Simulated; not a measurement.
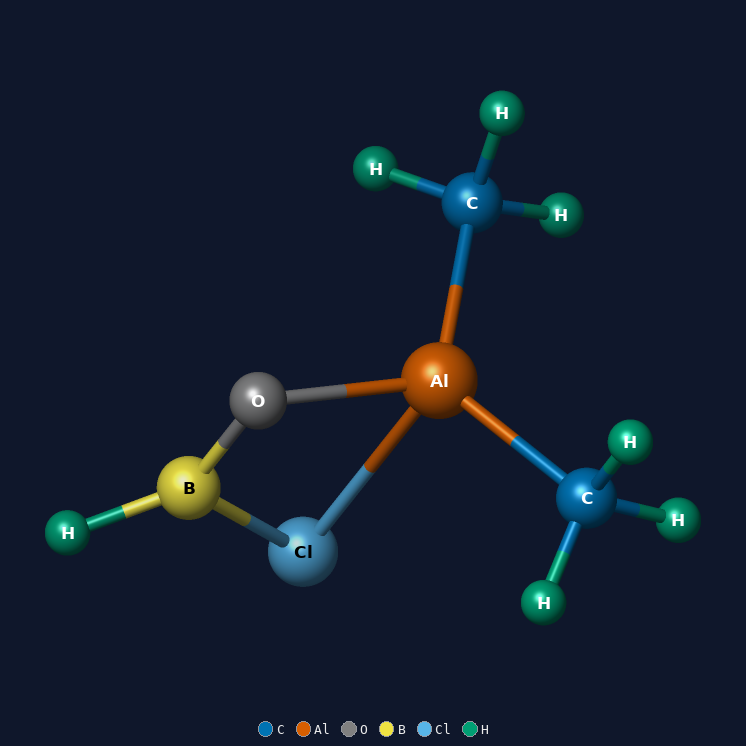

The computed structure is the end point of a PBE0-D4/def2-TZVP optimisation. No frequency run is at hand to confirm it as a minimum. Program: an electronic-structure code.

At this fixed geometry, give HOMO energy (eV), dipole (D), HOMO–LUMO gap (eV) at these levels: B3LYP-D4/def2-TZVPP; PBE-D4/def2-TZVPP; r2SCAN-D4/def2-TZVPP; ωB97M-V/def2-TZVPP.

```csv
level,HOMO energy (eV),dipole (D),HOMO–LUMO gap (eV)
B3LYP-D4/def2-TZVPP,−7.56,0.35,6.83
PBE-D4/def2-TZVPP,−6.51,0.40,5.05
r2SCAN-D4/def2-TZVPP,−6.76,0.33,5.64
ωB97M-V/def2-TZVPP,−10.01,0.34,11.46
```

Time and hardware: 4 timed runs behind this took 2.5 to 3.3 s of wall time each, on one NVIDIA H100 GPU, with 2 threads of AMD EPYC 7R13. Shared hosts and GPUs; development build.
